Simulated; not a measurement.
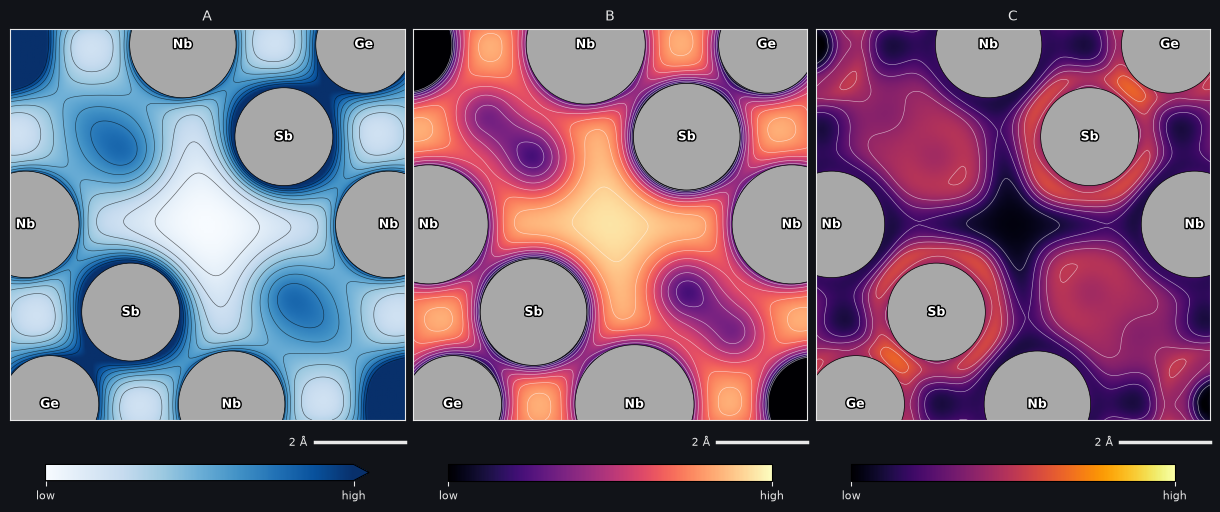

Nb₂GeSb₄: 3 fields on the (111) plane of the conventional cell, with unlabelled colour scales. Grey discs cover the atomic cores.

Space group P4/mmm; a cell that goes back to a database of computed crystals (as listed there, or changed since), not necessarily the ambient phase; started from the K2PdCl4-123 prototype, which need not be the ambient phase.

Theory: DFT, r2SCAN+rVV10, plane waves, PAW.

```cif
data_structure
_symmetry_space_group_name_H-M 'P 1'
_symmetry_Int_Tables_number 1
_cell_length_a 7.5036
_cell_length_b 7.5036
_cell_length_c 2.9567
_cell_angle_alpha 90.000
_cell_angle_beta 90.000
_cell_angle_gamma 90.000
_cell_volume 166.48
loop_
_atom_site_label
_atom_site_type_symbol
_atom_site_fract_x
_atom_site_fract_y
_atom_site_fract_z
_atom_site_occupancy
Nb1 Nb 0.50000 0.00000 0.50000 1
Nb2 Nb 0.00000 0.50000 0.50000 1
Ge1 Ge 0.00000 0.00000 0.00000 1
Sb1 Sb 0.25620 0.74380 0.00000 1
Sb2 Sb 0.25620 0.25620 0.00000 1
Sb3 Sb 0.74380 0.74380 0.00000 1
Sb4 Sb 0.74380 0.25620 0.00000 1
```

The panels show electron localisation function, electrostatic potential energy of an electron and valence pseudo-density in some order. Assign them.

Answer. Panel A: valence pseudo-density. Panel B: electrostatic potential energy of an electron (low next to the atoms, rising into the space between them). Panel C: electron localisation function. From the grid: Ge–Sb (2.72 Å): the density is about 0.38 e/Å³ at the midpoint; the ELF peaks at about 0.65 between the atoms. Nb–Sb (3.04 Å): ρ is about 0.25 e/Å³ halfway; the ELF is about 0.40 at the midpoint.

Time and hardware: the r2SCAN+rVV10 single point behind this (7 atoms in its input) took 22 s on 4 threads of Arm Neoverse V1, with a peak memory of 1.2 GiB. The command was `dft run input.yaml --threads 4 --pin off --max-ram 4608MiB --backend cpu --events-out ev --progress --plain --runs-dir out`. The host was shared with other jobs. The program was a development build.
